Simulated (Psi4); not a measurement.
Property calculation of PO

PO (Phosphorus monoxide), multiplicity 2, computed with PBE/pcseg-0, UKS (Psi4 1.11).

The geometry comes from this level: GFN2-xTB.

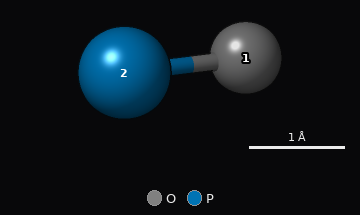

*The structure (ball-and-stick view, seen at a tilt; atoms are numbered from 1 in the order of the input).*

Bond lengths as drawn: O–P 1.46 Å.

### Results in brief

```tsv
quantity	value
outcome	converged
total energy	−415.657365 hartree
basis functions	22
⟨S²⟩	0.751
dipole moment	1.79 D
hardware	1 thread of AMD EPYC (Zen 3), 24 GiB of memory available, shared host
wall time	4.2 s
peak memory	0.26 GiB
```

### The input (job.py)
```python
import psi4

psi4.set_memory(1600000000)
psi4.set_num_threads(1)
psi4.set_output_file('run.log', False)

geom = psi4.geometry("""
0 2
O      0.000000     0.000000     0.000000
P      0.000000     0.000000     1.455090
symmetry c1
""")

psi4.set_options({
    'basis': 'pcseg-0',
    'reference': 'uks',
    'puream': True,
    'scf_type': 'pk',
    'dft_radial_points': 99,
    'dft_spherical_points': 590,
    'maxiter': 150,
})

energy_value, wavefunction = psi4.energy("pbe", molecule=geom, return_wfn=True)
psi4.oeprop(wavefunction, "DIPOLE", "QUADRUPOLE", "MULLIKEN_CHARGES", "LOWDIN_CHARGES")
print('E =', round(energy_value, 9))
```

Launch command:
```bash
python job.py
```

### The program's output
```
:21:07:46,37 INFO     [psi4.driver.task_planner:259] PLANNING Atomic:  keywords={'DFT_RADIAL_POINTS': 99, 'DFT_SPHERICAL_POINTS': 590, 'MAXITER': 150, 'PUREAM': 1, 'REFERENCE': 'UKS', 'SCF_TYPE': 'PK', 'function_kwargs': {}}
:21:07:46,40 INFO     [psi4.driver.driver:531] Compute energy(): method=pbe, basis=pcseg-0, molecule=default, nre=43.6407818625652

    h
    h
    h

    -----------------------------------------------------------------------

    Memory:     1.5 GiB
    Threads:    1
                ecpint, einsums, f̶o̶r̶t̶e̶, gauxc, gcp, g̶d̶m̶a̶, geometric, g̶p̶u̶_̶d̶f̶c̶c̶,
                i̶n̶t̶e̶g̶r̶a̶t̶o̶r̶x̶x̶, i̶p̶i̶, libefp, m̶d̶i̶, m̶p̶2̶d̶, m̶r̶c̶c̶, ooo,
                o̶p̶e̶n̶f̶e̶r̶m̶i̶o̶n̶p̶s̶i̶4̶, pcmsolver, p̶s̶i̶4̶f̶o̶c̶k̶c̶i̶, p̶s̶i̶x̶a̶s̶,
                p̶y̶e̶i̶n̶s̶u̶m̶s̶, r̶e̶s̶p̶, s̶i̶m̶i̶n̶t̶, s̶n̶s̶m̶p̶2̶,
                v̶2̶r̶d̶m̶_̶c̶a̶s̶s̶c̶f̶

   => Loading Basis Set <=

    Name: PCSEG-0
    Role: ORBITAL
    Keyword: BASIS

         ---------------------------------------------------------
                                   SCF
                              UKS Reference
                        1 Threads,   1525 MiB Core
         ---------------------------------------------------------

  ==> Geometry <==

    Molecular point group: c1
    Full point group: C_inf_v

    Geometry (in Angstrom), charge = 0, multiplicity = 2:

       Center              X                  Y                   Z               Mass
    ------------   -----------------  -----------------  -----------------  -----------------
         O            0.000000000000     0.000000000000    -0.959567409422    15.994914619570
         P            0.000000000000     0.000000000000     0.495522590578    30.973761998420

  Running in c1 symmetry.

  Rotational constants: A = ************  B =      0.75483  C =      0.75483 [cm^-1]
  Rotational constants: A = ************  B =  22629.23788  C =  22629.23788 [MHz]
  Nuclear repulsion =   43.640781862565198

  Charge       = 0
  Multiplicity = 2
  Electrons    = 23
  Nalpha       = 12
  Nbeta        = 11

  ==> Algorithm <==

  SCF Algorithm Type is PK.
  DIIS enabled.
  MOM disabled.
  Fractional occupation disabled.
  Guess Type is SAD.
  Energy threshold   = 1.00e-06
  Density threshold  = 1.00e-06
  Integral threshold = 1.00e-12

  ==> Primary Basis <==

  Basis Set: PCSEG-0
    Blend: PCSEG-0
    Number of shells: 12
    Number of basis functions: 22
    Number of Cartesian functions: 22
    Spherical Harmonics?: true
    Max angular momentum: 1

  ==> DFT Potential <==

   => LibXC <=

    Version 7.1.2

   => Composite Functional: PBE <=

    PBE GGA Exchange-Correlation Functional

    Deriv               =              1
    GGA                 =           TRUE
    Meta                =          FALSE

    Exchange Hybrid     =          FALSE
    MP2 Hybrid          =          FALSE

   => Exchange Functionals <=

    1.0000     XC_GGA_X_PBE

   => Correlation Functionals <=

    1.0000     XC_GGA_C_PBE

   => LibXC Density Thresholds  <==

    XC_GGA_C_PBE:  1.00E-12
    XC_GGA_X_PBE:  1.00E-15

   => Molecular Quadrature <=

    Radial Scheme          =       TREUTLER
    Pruning Scheme         =           NONE
    Nuclear Scheme         =       TREUTLER

    Blocking Scheme        =         OCTREE
    BS radius alpha        =              1
    Pruning alpha          =              1
    Radial Points          =             99
    Spherical Points       =            590
    Total Points           =         109218
    Total Blocks           =            891
    Max Points             =            256
    Max Functions          =             22
    Weights Tolerance      =       1.00E-15

  ==> Integral Setup <==

  Using in-core PK algorithm.
   Calculation information:
      Number of atoms:                   2
      Number of AO shells:              12
      Number of primitives:             24
      Number of atomic orbitals:        22
      Number of basis functions:        22

      Integral cutoff                 1.00e-12
      Number of threads:                 1

  Performing in-core PK
  Using 64262 doubles for integral storage.
  We computed 3003 shell quartets total.
  Whereas there are 3081 unique shell quartets.

  ==> DiskJK: Disk-Based J/K Matrices <==

    J tasked:                  Yes
    K tasked:                   No
    wK tasked:                  No
    Memory [MiB]:             1082
    Schwarz Cutoff:          1E-12

  Cached 100.0% of DFT collocation blocks in 0.060 [GiB].

  Minimum eigenvalue in the overlap matrix is 5.9788288368E-02.
  Reciprocal condition number of the overlap matrix is 1.9683804573E-02.
    Using symmetric orthogonalization.

  ==> Pre-Iterations <==

  SCF Guess: Superposition of Atomic Densities via on-the-fly atomic UHF (no occupation information).

   -------------------------
    Irrep   Nso     Nmo
   -------------------------
     A         22      22
   -------------------------
    Total      22      22
   -------------------------

  ==> Iterations <==

                        Total Energy        Delta E     RMS |[F,P]|

   @UKS iter SAD:  -415.48043555657546   -4.15480e+02   0.00000e+00
   @UKS iter   1:  -415.46297900745463    1.74565e-02   3.17450e-02 ADIIS/DIIS
   @UKS iter   2:  -413.54421731324186    1.91876e+00   8.34044e-02 ADIIS/DIIS
   @UKS iter   3:  -415.49114539586805   -1.94693e+00   2.89089e-02 ADIIS/DIIS
   @UKS iter   4:  -415.64868850373961   -1.57543e-01   6.56301e-03 ADIIS/DIIS
   @UKS iter   5:  -415.65719734413733   -8.50884e-03   7.61315e-04 ADIIS/DIIS
   @UKS iter   6:  -415.65734165344304   -1.44309e-04   3.10083e-04 ADIIS/DIIS
   @UKS iter   7:  -415.65736488323523   -2.32298e-05   1.70972e-05 DIIS
   @UKS iter   8:  -415.65736499199204   -1.08757e-07   1.27098e-05 DIIS
   @UKS iter   9:  -415.65736504152540   -4.95334e-08   1.06002e-06 DIIS
   @UKS iter  10:  -415.65736504370449   -2.17909e-09   1.20054e-07 DIIS
  Energy and wave function converged.

  ==> Post-Iterations <==

   Electrons on quadrature grid:
      Nalpha   =   11.9999999636 ; deviation = -3.637e-08
      Nbeta    =   10.9999999755 ; deviation = -2.446e-08
      Ntotal   =   22.9999999392 ; deviation = -6.083e-08

   @Spin Contamination Metric:   5.585492876E-04
   @S^2 Expected:                7.500000000E-01
   @S^2 Observed:                7.505585493E-01
   @S   Expected:                5.000000000E-01
   @S   Observed:                5.000000000E-01

    Orbital Energies [Eh]
    ---------------------

    Alpha Occupied:

       1A    -76.327224     2A    -18.805328     3A     -6.291557
       4A     -4.603293     5A     -4.600249     6A     -4.595821
       7A     -0.986378     8A     -0.486588     9A     -0.369292
      10A     -0.366033    11A     -0.336965    12A     -0.149027

    Alpha Virtual:

      13A     -0.148251    14A      0.037267    15A      0.247945
      16A      0.626133    17A      0.626486    18A      0.702281
      19A      1.042683    20A      1.327337    21A      1.327948
      22A      1.525715

    Beta Occupied:

       1A    -76.324491     2A    -18.797472     3A     -6.288764
       4A     -4.601456     5A     -4.598648     6A     -4.587902
       7A     -0.972346     8A     -0.465397     9A     -0.361377
      10A     -0.331375    11A     -0.324560

    Beta Virtual:

      12A     -0.135792    13A     -0.102536    14A      0.051659
      15A      0.263181    16A      0.635717    17A      0.661855
      18A      0.709768    19A      1.055751    20A      1.333978
      21A      1.360423    22A      1.532467

    Final Occupation by Irrep:
              A
    DOCC [    11 ]
    SOCC [     1 ]
    NA   [    12 ]
    NB   [    11 ]

  @UKS Final Energy:  -415.65736504370449

   => Energetics <=

    Nuclear Repulsion Energy =             43.6407818625651984
    One-Electron Energy =                -660.6614606265299017
    Two-Electron Energy =                 232.8723437665152574
    DFT Exchange-Correlation Energy =     -31.5090300462550381
    Empirical Dispersion Energy =           0.0000000000000000
    VV10 Nonlocal Energy =                  0.0000000000000000
    Total Energy =                       -415.6573650437044876

  UHF NO Occupations:
  HONO-2 :   10  A 1.9999205
  HONO-1 :   11  A 1.9998704
  HONO-0 :   12  A 1.0000000
  LUNO+0 :   13  A 0.0001296
  LUNO+1 :   14  A 0.0000795
  LUNO+2 :   15  A 0.0000548
  LUNO+3 :   16  A 0.0000121

Computation Completed

Properties will be evaluated at   0.000000,   0.000000,   0.000000 [a0]

Properties computed using the SCF density matrix

 Multipole Moments:

 ------------------------------------------------------------------------------------
     Multipole            Electronic (a.u.)      Nuclear  (a.u.)        Total (a.u.)
 ------------------------------------------------------------------------------------

 L = 1.  Multiply by 2.5417464519 to convert [e a0] to [Debye]
 Dipole X            :         -0.0000000            0.0000000           -0.0000000
 Dipole Y            :         -0.0000000            0.0000000           -0.0000000
 Dipole Z            :          1.1636832           -0.4605270            0.7031561
 Magnitude           :                                                    0.7031561

 ------------------------------------------------------------------------------------

	total time  =          2 seconds =       0.03 minutes

Properties will be evaluated at   0.000000,   0.000000,   0.000000 [a0]
OEProp: No title given, name of density matrix used for the following properties is 'SCF alpha density'

 Multipole Moments:

 ------------------------------------------------------------------------------------
     Multipole            Electronic (a.u.)      Nuclear  (a.u.)        Total (a.u.)
 ------------------------------------------------------------------------------------

 L = 1.  Multiply by 2.5417464519 to convert [e a0] to [Debye]
 Dipole X            :         -0.0000000            0.0000000           -0.0000000
 Dipole Y            :         -0.0000000            0.0000000           -0.0000000
 Dipole Z            :          1.1636832           -0.4605270            0.7031561
 Magnitude           :                                                    0.7031561

 L = 2.  Multiply by 1.3450342976 to convert [e a0^2] to [Debye ang]
 Quadrupole XX       :        -11.8161976            0.0000000          -11.8161976
 Quadrupole XY       :          0.0037157            0.0000000            0.0037157
 Quadrupole XZ       :         -0.0000000            0.0000000           -0.0000000
 Quadrupole YY       :        -13.7565744            0.0000000          -13.7565744
 Quadrupole YZ       :          0.0000000            0.0000000            0.0000000
 Quadrupole ZZ       :        -54.4230134           39.4577540          -14.9652594
 Traceless XX        :         14.8490642          -13.1525847            1.6964796
 Traceless YY        :         12.9086874          -13.1525847           -0.2438973
 Traceless ZZ        :        -27.7577516           26.3051693           -1.4525823

 ------------------------------------------------------------------------------------
  Mulliken Charges: (a.u.)
   Center  Symbol    Alpha    Beta     Spin     Total
       1     O     4.43879  4.14963  0.28915 -0.58842
       2     P     7.56121  6.85037  0.71085  0.58842

   Total alpha = 12.00000, Total beta = 11.00000, Total charge = -0.00000

  Lowdin Charges: (a.u.)
   Center  Symbol    Alpha    Beta     Spin     Total
       1     O     4.36971  4.05962  0.31010 -0.42933
       2     P     7.63029  6.94038  0.68990  0.42933

  Total alpha = 12.00000, Total beta = 11.00000, Total charge = -0.00000
```
